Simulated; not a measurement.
# C6H9CrO6 (Cr(OAc)3) (quartet): what the fields show

Input

```
crystal:
  periodic: [false, false, false]
  atoms:
    - {symbol: Cr, position_ang: [-0.014560, -0.013378, 0.015279]}
    - {symbol: O, position_ang: [0.434484, -0.041825, 1.981732]}
    - {symbol: C, position_ang: [1.679423, -0.036947, 1.667105]}
    - {symbol: C, position_ang: [2.749624, -0.010981, 2.714672]}
    - {symbol: O, position_ang: [1.963990, -0.027691, 0.415138]}
    - {symbol: H, position_ang: [2.418738, -0.566271, 3.611614]}
    - {symbol: H, position_ang: [2.929573, 1.042509, 3.013607]}
    - {symbol: H, position_ang: [3.692080, -0.425437, 2.313735]}
    - {symbol: O, position_ang: [-1.982019, 0.430728, 0.047553]}
    - {symbol: C, position_ang: [-1.670599, 1.676472, 0.039719]}
    - {symbol: C, position_ang: [-2.721095, 2.743756, 0.012302]}
    - {symbol: O, position_ang: [-0.419393, 1.964235, 0.028432]}
    - {symbol: H, position_ang: [-3.613855, 2.414377, 0.575244]}
    - {symbol: H, position_ang: [-3.027102, 2.914820, -1.040638]}
    - {symbol: H, position_ang: [-2.320476, 3.690288, 0.417592]}
    - {symbol: O, position_ang: [-0.044258, -1.981031, -0.427955]}
    - {symbol: C, position_ang: [-0.040970, -1.670093, -1.673856]}
    - {symbol: C, position_ang: [-0.015811, -2.721118, -2.740661]}
    - {symbol: O, position_ang: [-0.032612, -0.419022, -1.962180]}
    - {symbol: H, position_ang: [-0.587715, -3.609171, -2.413787]}
    - {symbol: H, position_ang: [1.035456, -3.036276, -2.905124]}
    - {symbol: H, position_ang: [-0.412904, -2.317953, -3.689523]}
basis:
  gaussian: {orbitals: def2-TZVP, fitting: {mean_field: def2-universal-jkfit}, initial_orbitals: start.molden}
magnetization: {spin_polarized: true, initial_magnetization: 3}
hamiltonian: {xc: pbe0, dispersion: d4}
scf: {omitted_lower_state_checks: [starts]}
output: {orbitals: {seedname: orbitals}}
```

Run with:

```sh
dft run in.yaml --threads 2 --pin off --events-out ev --progress --plain --max-ram 22528MiB --backend cuda --devices 0, --max-vram 18GiB
```

Geometry: PBE-D4/def2-SVP.

These are results of an electronic-structure code, UKS PBE0-D4/def2-TZVP, not measurements.

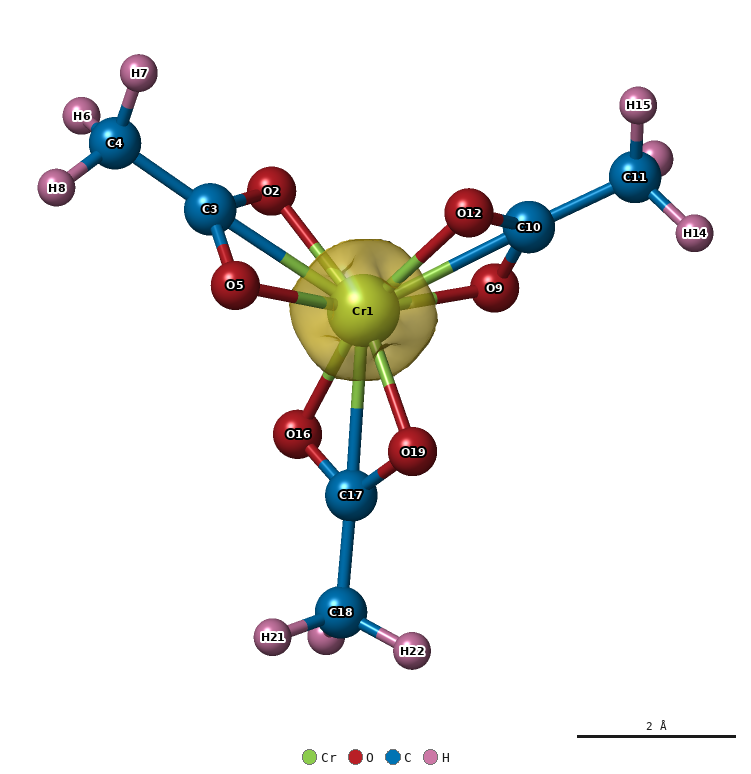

Figure 1. Isosurface of the spin density (α minus β) at +0.2 e/Å³ (yellow), seen at a tilt.

> Which atoms carry the spin?

The unpaired spin (3 electrons) lies mostly on Cr1 (about 2.9), in electrons by Hirshfeld's partition.

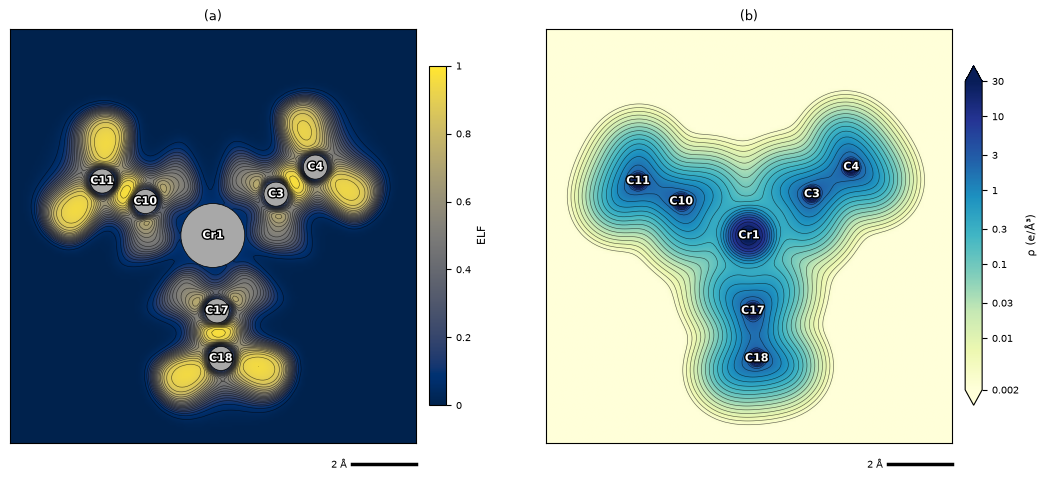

Figure 2. (a) electron localisation function; (b) total electron density on the plane of atoms C10, Cr1 and C17. Grey discs cover the atomic cores in the ELF map.

> What do the fields say about this system?

The section cuts through Cr and C sites. C–C (1.50 Å): ρ is about 1.8 e/Å³ halfway; the ELF peaks at about 0.95 between the atoms (a shared electron pair). C–Cr (2.37 Å): the density is about 0.36 e/Å³ at the midpoint; the ELF is about 0.10 at the midpoint.

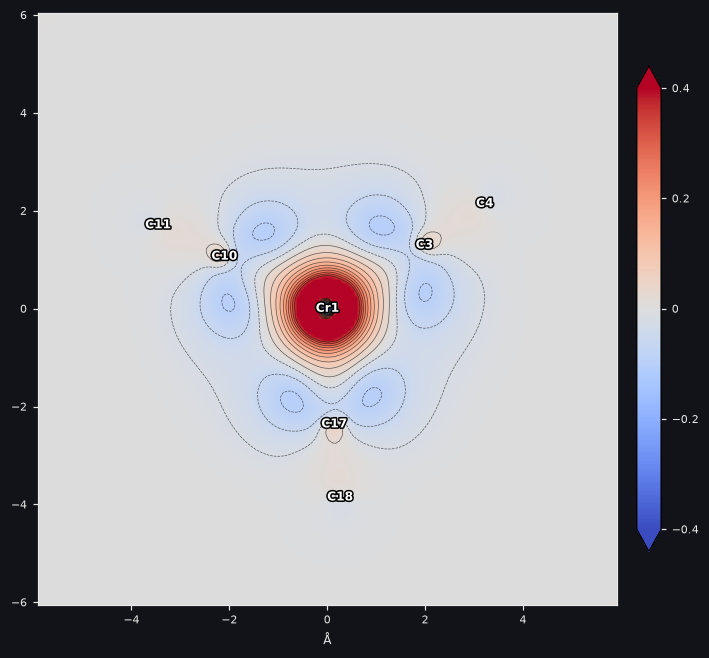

Figure 3. The HOMO (α) on the plane of atoms C10, Cr1 and C17 (values in Å⁻³ᐟ²; the overall sign is arbitrary).

> What is the character of this orbital?

Its weight (Hirshfeld) is mainly on Cr1 (about 55 %), O2 (about 5 %), O16 (about 5 %), O9 (about 5 %), O5 (about 5 %), O12 (about 5 %) and O19 (about 5 %). Its energy is −8.13 eV.

Timing: the PBE0-D4/def2-TZVP single point behind this (22 atoms in its input) took 4.5 s of wall time on one NVIDIA H100 GPU, with 2 threads of AMD EPYC 7R13. The host and GPU were shared with other jobs. The program was a development build.
